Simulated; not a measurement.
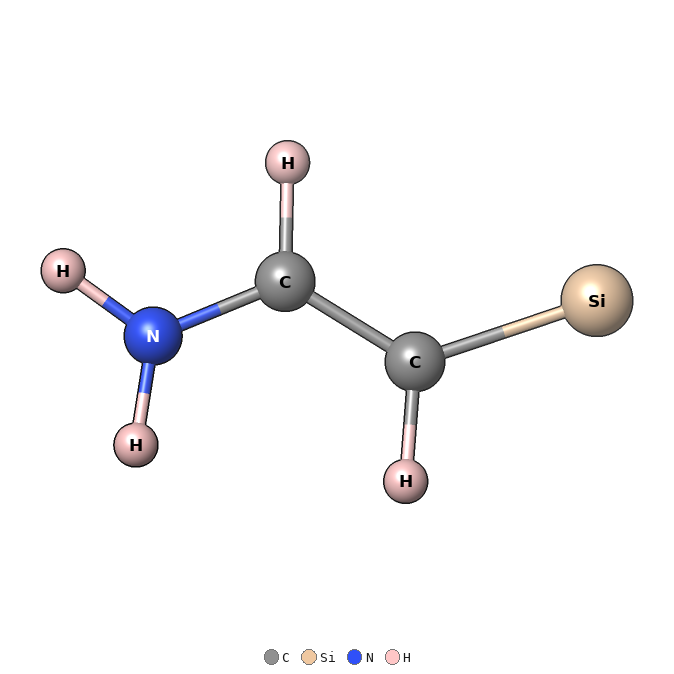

All atoms lie in one plane, which faces the viewer. The species has charge +1 and is a spin singlet. Computed geometry: PBE-D4/def2-SVP optimisation. No frequency run is at hand to confirm it as a minimum.

Question: List the symmetry elements and name the point group.

Answer: It has 1 mirror plane, so the point group is Cs. The group has 2 operations. The geometry is achiral, and symmetry allows a dipole moment.

The run behind this (8 atoms in its input) needed 36 s of wall time on 2 threads of AMD EPYC 7R43. The host was shared, so the time is rough. The program was a development build.
